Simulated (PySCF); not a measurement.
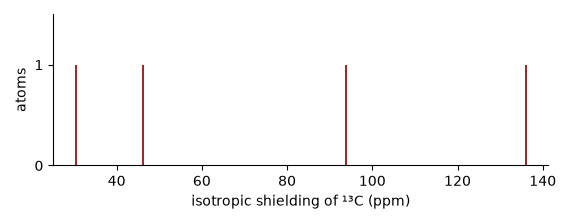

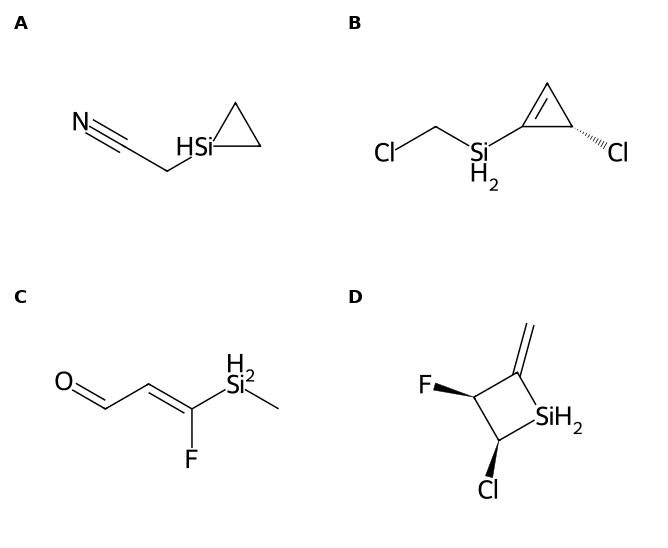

The sticks are computed shieldings of one of the molecules, for one fixed geometry (GFN2-xTB) with near-equal lines merged to their mean. Low shielding means a high chemical shift. Method: GIAO PBE0/pcSseg-1 NMR shielding, non-relativistic, gas phase (PySCF 2.14.0).

Match the spectrum to a structure.

Answer. D, `C=C1[SiH2][C@@H](Cl)[C@H]1F`. Its 4 C atoms give lines at 30.4, 46.1, 93.9, 136.0 ppm.

The geometry is semi-empirical. Around Si such bond lengths and angles can be off by a tenth of an ångström or more and by several degrees, and values that hang on the shape move with them.

Timing: 4 timed runs behind this (PBE0/pcSseg-1 NMR shielding; inputs of 13 to 14 atoms) took 34 to 43 s of wall time each, on one thread of Arm Neoverse N1. The hosts were shared with other jobs, which can slow a run.
